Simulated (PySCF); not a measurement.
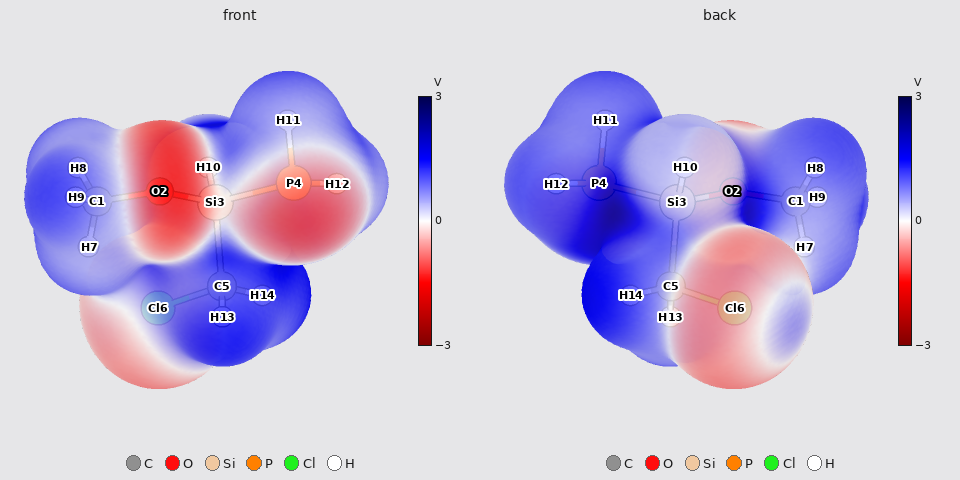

The picture shows: C$_{2}$H$_{8}$ClOPSi. The molecular electrostatic potential painted on the density surface at 0.004 e/bohr³, seen from the front and from behind; red is negative and blue positive.

Geometry: GFN2-xTB.

Level of theory: PySCF 2.14.0, PBE0/pcSseg-1, SCF density, gas phase, non-relativistic.

```yaml
atoms:
  - { symbol: C, position_ang: [-2.0617, -0.8579, -0.1091] }
  - { symbol: O, position_ang: [-1.1889, 0.1518, 0.3244] }
  - { symbol: Si, position_ang: [0.2819, 0.5492, -0.2094] }
  - { symbol: P, position_ang: [0.8320, 2.0834, 1.3145] }
  - { symbol: C, position_ang: [1.5315, -0.8997, -0.0317] }
  - { symbol: Cl, position_ang: [1.1028, -2.2368, -1.1350] }
  - { symbol: H, position_ang: [-1.5434, -1.8135, -0.1879] }
  - { symbol: H, position_ang: [-2.4805, -0.6027, -1.0838] }
  - { symbol: H, position_ang: [-2.8660, -0.9367, 0.6219] }
  - { symbol: H, position_ang: [0.2792, 0.9067, -1.6353] }
  - { symbol: H, position_ang: [0.0638, 3.0909, 0.7638] }
  - { symbol: H, position_ang: [1.9715, 2.4955, 0.6478] }
  - { symbol: H, position_ang: [1.5255, -1.3173, 0.9739] }
  - { symbol: H, position_ang: [2.5516, -0.6133, -0.2763] }
```

Describe the electrostatic potential map.

Answer. The most negative region (about −1.3 V) lies over O2, the most positive (about +2.0 V) over Si3. Cl6 shows a σ-hole: about +0.6 V at the tip opposite its bond, against about −0.3 V on its flanks. O2 is a likely acceptor of a hydrogen bond.

Run time: the PBE0/pcSseg-1 NMR shielding run behind this (14 atoms in its input) needed 32 s of wall time on one thread of Arm Neoverse V1, with a peak memory of 0.74 GiB. The host was shared, so the time is rough.
